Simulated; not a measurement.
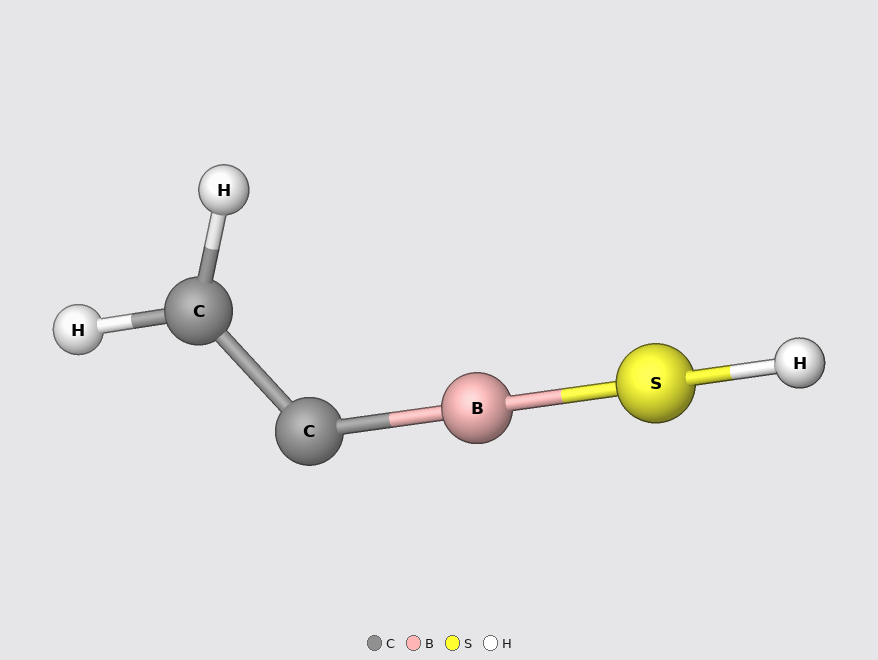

Starting geometry of the run.

Input file:

```yaml
crystal:
  periodic: [false, false, false]
  atoms:
    - {symbol: C, position_ang: [-0.330868, 1.054287, -0.133817]}
    - {symbol: C, position_ang: [0.219579, -0.000705, 0.471316]}
    - {symbol: B, position_ang: [0.270180, -1.366306, -0.167336]}
    - {symbol: S, position_ang: [0.323766, -2.822728, -0.849179]}
    - {symbol: H, position_ang: [-0.771586, 0.978603, -1.122135]}
    - {symbol: H, position_ang: [-0.359922, 2.030814, 0.338252]}
    - {symbol: H, position_ang: [0.466380, -4.007296, -1.501912]}
basis:
  gaussian: {orbitals: def2-SVP}
hamiltonian: {xc: pbe, dispersion: d4}
relax: {f_tol: 0.03, max_steps: 250}
```

It was started with:

```sh
dft run in.yaml --threads 2 --pin off --events-out ev --progress --plain --max-ram 4352MiB
```

Result (its end):

```
849 factors; their error is unknown
mean field -13618.73847188 eV, -500.4794077292 hartree, gradient 1.4e-5 eV, S^2 0.000000; 1 other end points of the search recorded, 0 dependent functions left out
the calculation of the forces begins
reference -13618.73850161 eV, -500.4794088217 hartree; 18, 18 occupied and 57, 57 virtual orbitals, 849 factors
Total energy: -13618.86881450 eV, -500.4841977320 hartree
Atom 0 at    -0.340923     1.086712    -0.120598 Å, force     0.000853    -0.008433    -0.002384 eV/Å
Atom 1 at    -0.168668    -0.189037    -0.453566 Å, force    -0.001862     0.006016     0.004965 eV/Å
Atom 2 at     0.022629    -1.518745    -0.776814 Å, force     0.000911    -0.011782     0.002110 eV/Å
Atom 3 at     0.153969    -3.166861    -1.320961 Å, force    -0.012074     0.024488    -0.018721 eV/Å
Atom 4 at    -0.971349     1.776341    -0.717575 Å, force    -0.008023    -0.001936    -0.010037 eV/Å
Atom 5 at     0.134413     1.537623     0.774019 Å, force     0.010006    -0.003504     0.005543 eV/Å
Atom 6 at     0.987458    -3.659365    -0.349316 Å, force     0.010188    -0.004849     0.018523 eV/Å
Dipole moment:     0.118998    -0.071485     0.139855 e Å
```

The calculation behind this (7 atoms in its input) took 16 s of wall time on 2 threads of AMD EPYC 7R43. The host was shared with other jobs. The program was a development build.
